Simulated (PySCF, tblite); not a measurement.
# C6H4N2S: changes of charge, electronic excitations, part 3 of 3

tblite 0.8.0 and PySCF 2.14.0. Atoms count from 0. Earlier steps stand in the parts before.

## 19. Single point (C6H4N2S− (doublet), [CH]1C=CC2=NS[N-]C2=C1): PBE0-D3(BJ)/ma-def2-SVP

Geometry: PBE0-D3(BJ)/def2-SVP.

The job: settings as JSON, then the geometry in Å.

```
{"job": {"kind": "sp", "xc": "PBE0", "basis": "ma-def2-SVP", "d3": "d3bj", "grid": 2}, "charge": -1, "multiplicity": 2}
C     -1.476082     0.783257     0.171214
C     -1.561958    -0.613665     0.088856
C     -0.413493    -1.397824    -0.060542
C      0.856491    -0.778807    -0.129749
N      2.039566    -1.398163    -0.272131
S      3.195349    -0.179799    -0.290057
N      2.197154     1.160002    -0.116349
C      0.946148     0.677049    -0.042270
C     -0.239462     1.433683     0.107424
H     -2.390493     1.374845     0.286761
H     -2.542426    -1.098823     0.141801
H     -0.472388    -2.487499    -0.125321
H     -0.164813     2.522442     0.170719
```

Standard output:

```text
final grid: 122472 points
cycle   1  E = -737.8434752733  dE =  1.182e-02  |g| = 2.551e-01  |ddm| = 6.972e+00
cycle   2  E = -737.7782770714  dE =  6.520e-02  |g| = 4.365e-01  |ddm| = 3.110e+00
cycle   3  E = -737.8784758840  dE = -1.002e-01  |g| = 6.480e-02  |ddm| = 1.148e+00
cycle   4  E = -737.8807615672  dE = -2.286e-03  |g| = 1.095e-02  |ddm| = 5.402e-01
cycle   5  E = -737.8808369446  dE = -7.538e-05  |g| = 7.300e-03  |ddm| = 1.405e-01
cycle   6  E = -737.8808775384  dE = -4.059e-05  |g| = 1.851e-03  |ddm| = 1.508e-01
cycle   7  E = -737.8808840408  dE = -6.502e-06  |g| = 1.316e-03  |ddm| = 4.227e-02
cycle   8  E = -737.8808853095  dE = -1.269e-06  |g| = 5.711e-04  |ddm| = 6.977e-03
cycle   9  E = -737.8808855239  dE = -2.144e-07  |g| = 8.074e-05  |ddm| = 7.485e-03
cycle  10  E = -737.8808855247  dE = -7.697e-10  |g| = 1.268e-04  |ddm| = 2.502e-03
cycle  11  E = -737.8808855324  dE = -7.714e-09  |g| = 3.516e-05  |ddm| = 4.912e-04
converged SCF energy = -737.8808855324
```

It took 21 s on 1 thread of Intel Xeon 6975P-C, shared host.

## 20. Single point (C6H4N2S− (doublet), [CH]1C=CC2=NS[N-]C2=C1): PBE0-D3(BJ)/ma-def2-SVP in dichloromethane

Geometry: PBE0-D3(BJ)/def2-SVP.

Settings changed since step 19:

```diff
@@ -1,2 +1,2 @@
-{"job": {"kind": "sp", "xc": "PBE0", "basis": "ma-def2-SVP", "d3": "d3bj", "grid": 2}, "charge": -1, "multiplicity": 2}
+{"job": {"kind": "sp", "xc": "PBE0", "basis": "ma-def2-SVP", "d3": "d3bj", "grid": 2, "solvent": "dichloromethane"}, "charge": -1, "multiplicity": 2}
 C     -1.476082     0.783257     0.171214
```

Standard output:

```text
final grid: 122472 points
cycle   1  E = -737.9552036370  dE = -1.592e-03  |g| = 3.637e-02  |ddm| = 4.337e+00
cycle   2  E = -737.9540738836  dE =  1.130e-03  |g| = 5.932e-02  |ddm| = 9.960e-01
cycle   3  E = -737.9559708345  dE = -1.897e-03  |g| = 6.178e-03  |ddm| = 1.724e-01
cycle   4  E = -737.9559916621  dE = -2.083e-05  |g| = 1.586e-03  |ddm| = 2.008e-02
cycle   5  E = -737.9559948998  dE = -3.238e-06  |g| = 1.298e-03  |ddm| = 3.713e-02
cycle   6  E = -737.9559964605  dE = -1.561e-06  |g| = 4.641e-04  |ddm| = 3.612e-02
cycle   7  E = -737.9559968268  dE = -3.663e-07  |g| = 1.834e-04  |ddm| = 6.791e-03
cycle   8  E = -737.9559968652  dE = -3.840e-08  |g| = 1.053e-04  |ddm| = 3.079e-03
cycle   9  E = -737.9559968722  dE = -7.010e-09  |g| = 3.282e-05  |ddm| = 1.602e-03
converged SCF energy = -737.9559968722
```

Run time: 15 s. Hardware: 1 thread of Intel Xeon 6975P-C, shared host; peak memory 0.71 GiB.

## 21. Changes of charge: PBE0-D3(BJ)/ma-def2-SVP

This step combines the energies above: geometries from PBE0-D3(BJ)/def2-SVP, zero-point and thermal terms from GFN2-xTB.

The job: settings as JSON, then the geometry in Å.

```
{"job": {"kind": "rx", "dirs": [1, -1], "geom": {"xc": "PBE0", "basis": "def2-SVP", "d3": "d3bj", "grid": 1}, "level": {"xc": "PBE0", "basis": "ma-def2-SVP", "d3": "d3bj", "solvents": ["dichloromethane"]}}, "charge": 0, "multiplicity": 1}
C     -1.440076     0.806892     0.159974
C     -1.536754    -0.618009     0.092493
C     -0.428760    -1.412168    -0.043484
C      0.842790    -0.778843    -0.116093
N      2.026962    -1.378656    -0.247276
S      3.145434    -0.200320    -0.274056
N      2.196086     1.110007    -0.123162
C      0.940931     0.664984    -0.045003
C     -0.234268     1.453870     0.094398
H     -2.358674     1.388585     0.266534
H     -2.525915    -1.078085     0.151479
H     -0.492943    -2.499778    -0.095853
H     -0.150918     2.540248     0.144707
```

Output (the driver's rows laid out field by field):

```text
ionisation and electron attachment, PBE0-D3(BJ)/ma-def2-SVP // PBE0-D3(BJ)/def2-SVP

row 1
  change                  oxidation
  charge                  1
  multiplicity            2
  vertical_ev             8.9959
  vertical_s2             0.772
  formula                 C6H4N2S
  smiles                  [CH]1C=CC2=N[S+]=NC2=C1
  kept                    yes
  pieces                  1
  point_group             C2v
  adiabatic_electronic_ev 8.8775
  adiabatic_ev            8.7807
  free_energy_ev          8.7506
  s2                      0.776
  bonds_moved             0 8 1.37 1.414; 1 2 1.37 1.414; 0 1 1.43 1.392; 3 7 1.449 1.439
  spin_on                 8 C 0.378; 2 C 0.378; 6 N 0.196; 4 N 0.196
  charge_moved            8 C 0.155; 2 C 0.155; 5 S 0.126; 6 N 0.115
  vertical_back_ev        8.7655
  relaxation_parent_ev    0.112
  relaxation_ion_ev       0.1184
  reorganisation_ev       0.2304
  solution                solvent dichloromethane, absolute_potential_v 6.819, solvation_parent_kj -17.8, solvation_ion_kj -204.18

row 2
  change                  reduction
  charge                  -1
  multiplicity            2
  vertical_ev             0.873
  vertical_s2             0.764
  formula                 C6H4N2S
  smiles                  [CH]1C=CC2=NS[N-]C2=C1
  kept                    yes
  pieces                  1
  point_group             C2v
  adiabatic_electronic_ev 1.0188
  adiabatic_ev            1.0794
  free_energy_ev          1.1023
  s2                      0.766
  bonds_moved             5 6 1.625 1.68; 4 5 1.625 1.679; 0 8 1.37 1.399; 1 2 1.37 1.399
  spin_on                 6 N 0.268; 4 N 0.268; 5 S 0.208; 2 C 0.151
  charge_moved            5 S -0.291; 4 N -0.117; 6 N -0.116; 2 C -0.082
  vertical_back_ev        1.1673
  relaxation_parent_ev    0.1485
  relaxation_ion_ev       0.1458
  reorganisation_ev       0.2943
  solution                solvent dichloromethane, absolute_potential_v 2.9617, solvation_parent_kj -17.8, solvation_ion_kj -197.2
```

Wall time 6.1 min (1 thread of Intel Xeon 6975P-C, shared host); peak memory 0.71 GiB.

Energy taken up on oxidation, or given off on reduction (eV; adiabatic with zero-point energy):

```tsv
change	product	vertical	adiabatic	free energy	reorganisation	⟨S²⟩
oxidation (multiplicity 2)	[CH]1C=CC2=N[S+]=NC2=C1	9.00	8.78	8.75	0.23	0.78
reduction (multiplicity 2)	[CH]1C=CC2=NS[N-]C2=C1	0.87	1.08	1.10	0.29	0.77
```

On oxidation to multiplicity 2 charge changes most on C8 (+0.15 e), C2 (+0.15 e), S5 (+0.13 e); the spin sits on C8 (0.38), C2 (0.38), N6 (0.20); the bond C0–C8 goes from 1.370 to 1.414 Å; the absolute potential is 6.82 V in dichloromethane.

On reduction to multiplicity 2 charge changes most on S5 (-0.29 e), N4 (-0.12 e), N6 (-0.12 e); the spin sits on N6 (0.27), N4 (0.27), S5 (0.21); the bond S5–N6 goes from 1.625 to 1.680 Å; the absolute potential is 2.96 V in dichloromethane.

## 22. Electronic excitations: TDDFT B3LYP/def2-SVPD

Settings changed since step 21:

```diff
@@ -1,2 +1,2 @@
-{"job": {"kind": "rx", "dirs": [1, -1], "geom": {"xc": "PBE0", "basis": "def2-SVP", "d3": "d3bj", "grid": 1}, "level": {"xc": "PBE0", "basis": "ma-def2-SVP", "d3": "d3bj", "solvents": ["dichloromethane"]}}, "charge": 0, "multiplicity": 1}
+{"job": {"kind": "uv", "xc": "B3LYP", "basis": "def2-SVPD", "nstates": 6, "ntriplets": 0}, "charge": 0, "multiplicity": 1}
 C     -1.440076     0.806892     0.159974
```

With the program's defaults for keys left out, this is: TDDFT B3LYP/def2-SVPD, vertical, gas phase, core orbitals frozen in the response.

Standard output:

```text
coarse grid: 12744 points
cycle   1  E = -738.2341938833  dE =  1.736e+00  |g| = 4.472e-01  |ddm| = 1.224e+01
cycle   2  E = -738.1549085114  dE =  7.929e-02  |g| = 6.843e-01  |ddm| = 3.093e+00
cycle   3  E = -738.2857290706  dE = -1.308e-01  |g| = 1.028e-01  |ddm| = 2.299e+00
cycle   4  E = -738.2881357844  dE = -2.407e-03  |g| = 5.822e-02  |ddm| = 4.278e-01
cycle   5  E = -738.2889424883  dE = -8.067e-04  |g| = 1.336e-02  |ddm| = 1.534e-01
cycle   6  E = -738.2889791647  dE = -3.668e-05  |g| = 4.837e-03  |ddm| = 5.397e-02
cycle   7  E = -738.2889852706  dE = -6.106e-06  |g| = 7.329e-04  |ddm| = 1.820e-02
final grid: 122472 points
cycle   8  E = -738.3832889686  dE = -3.683e-05  |g| = 3.709e-03  |ddm| = 2.134e-01
cycle   9  E = -738.3832844673  dE =  4.501e-06  |g| = 5.323e-03  |ddm| = 2.543e-02
cycle  10  E = -738.3832923450  dE = -7.878e-06  |g| = 1.130e-03  |ddm| = 1.454e-02
cycle  11  E = -738.3832927415  dE = -3.965e-07  |g| = 2.771e-04  |ddm| = 2.958e-03
cycle  12  E = -738.3832927486  dE = -7.150e-09  |g| = 2.104e-04  |ddm| = 1.059e-03
cycle  13  E = -738.3832927583  dE = -9.704e-09  |g| = 7.027e-05  |ddm| = 5.943e-04
cycle  14  E = -738.3832927594  dE = -1.092e-09  |g| = 1.756e-05  |ddm| = 2.139e-04
cycle  15  E = -738.3832927595  dE = -6.617e-11  |g| = 4.894e-06  |ddm| = 7.922e-05
converged SCF energy = -738.3832927595

Static polarisability (au): isotropic 101.393, principal 55.531 99.778 148.869

Singlet excitations
state   eV       nm        f      main configurations
  1   3.8390    323.0   0.03814   H->L 0.96
  2   4.5098    274.9   0.00390   H-2->L 0.97
  3   4.5139    274.7   0.20378   H-1->L 0.85, H->L+2 0.11
  4   5.1261    241.9   0.00016   H-3->L 0.99
  5   5.8526    211.8   0.02280   H->L+1 0.47, H-4->L 0.47
  6   6.1171    202.7   0.00135   H->L+3 0.98
```

Run time: 26 s. Hardware: 1 thread of Intel Xeon 6975P-C, shared host; peak memory 0.87 GiB.

Frontier orbitals and where they lie:

```tsv
orbital	eV	atoms
HOMO−3	-9.02	N6 20 %, N4 19 %, C7 13 %
HOMO−2	-8.45	N4 40 %, N6 40 %, S5 7 %
HOMO−1	-7.50	S5 30 %, C1 13 %, C0 13 %
HOMO	-6.97	C8 20 %, C2 20 %, C0 12 %
LUMO	-2.67	S5 24 %, N6 17 %, N4 17 %
LUMO+1	-0.29	C2 17 %, C8 17 %, C7 13 %
LUMO+2	-0.27	C0 19 %, C1 19 %, C3 13 %
```

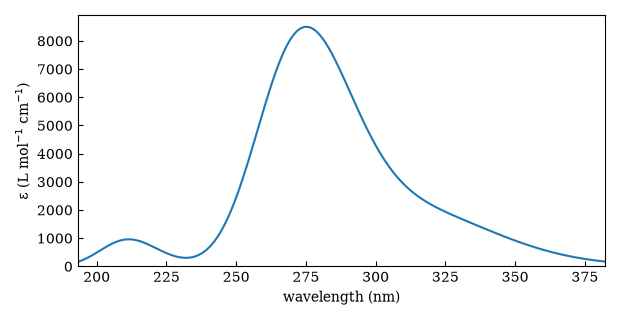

Absorption spectrum: each of the 6 states is a Gaussian band of 0.4 eV half-width at 1/e. Beyond the last state computed it falls off for lack of states.

Ground-state properties from the same run:

```tsv
property	computed
dipole moment (D)	1.91
polarisability (Å³)	15.02
HOMO–LUMO gap (eV)	4.29
−ε(HOMO) (eV)	6.97
```

## 23. Spectra of the species

Settings changed since step 22:

```diff
@@ -1,2 +1,2 @@
-{"job": {"kind": "uv", "xc": "B3LYP", "basis": "def2-SVPD", "nstates": 6, "ntriplets": 0}, "charge": 0, "multiplicity": 1}
+{"job": {"kind": "rx", "dirs": [1, -1], "geom": {"xc": "PBE0", "basis": "def2-SVP", "d3": "d3bj", "grid": 1}, "level": {"xc": "PBE0", "basis": "ma-def2-SVP", "d3": "d3bj", "solvents": ["dichloromethane"]}, "spectra": true}, "charge": 0, "multiplicity": 1}
 C     -1.440076     0.806892     0.159974
```

Standard output:

```text
uv c1ccc2nsnc2c1 +0: TDDFT B3LYP/def2-SVPD, vertical, gas phase, core orbitals frozen in the response
```

It took 26 s on 1 thread of Intel Xeon 6975P-C, shared host; peak memory 0.87 GiB.

This step only lists the spectra that were run on the species above.

## 24. Outcome

The summary covers parts 1 to 3.

| quantity | value |
| --- | --- |
| strongest single infrared mode (GFN2-xTB) | 839 cm⁻¹, 75 km/mol |
| zero-point energy (GFN2-xTB) | 55.1 kcal/mol |
| point group | C2v |
| rotational constants (main isotopes) | 3.77, 1.25, 0.94 GHz |
| surface potential, least and greatest | -1.36 V and 1.12 V |
| ionisation energy (PBE0-D3(BJ)/ma-def2-SVP) | vertical 9.00 eV, adiabatic 8.78 eV |
| electron affinity (PBE0-D3(BJ)/ma-def2-SVP) | vertical 0.87 eV, adiabatic 1.08 eV |
| lowest singlet (B3LYP/def2-SVPD) | 3.84 eV (323 nm), f = 0.038 |
| brightest single state of those computed | state 3, 4.51 eV, f = 0.204 |

In words: All 33 modes are real, so the xTB geometry is a minimum. The strongest single mode, at 839 cm⁻¹, is spread over many atoms; the largest shares are those of N6, N4. GFN2-xTB is a fitted tight-binding method: band positions and strengths are rough. Its intensities can rank the bands wrongly. Over 3 steps the energy fell by 0.067 eV; of the close pairs, S5–N6 changed most, 1.606 to 1.625 Å (PBE0/def2-SVP). By nearest atom (PBE0/ma-def2-SVP), the HOMO sits on C2, C8 about 22 % each; N4, N6 about 12 % each and the LUMO on S5 23 %; N4, N6 about 17 % each. At PBE0-D3(BJ)/ma-def2-SVP, relaxation with the zero-point term after oxidation moves the energy taken up from 9.00 eV (vertical) to 8.78 eV (adiabatic, with zero-point energy). At PBE0-D3(BJ)/ma-def2-SVP, relaxation with the zero-point term after reduction moves the energy given off from 0.87 eV (vertical) to 1.08 eV (adiabatic, with zero-point energy). The lowest singlet, at 3.84 eV, is HOMO→LUMO 0.96 and is weak; of the 6 states computed, the strongest absorption comes from state 3 at 4.51 eV.
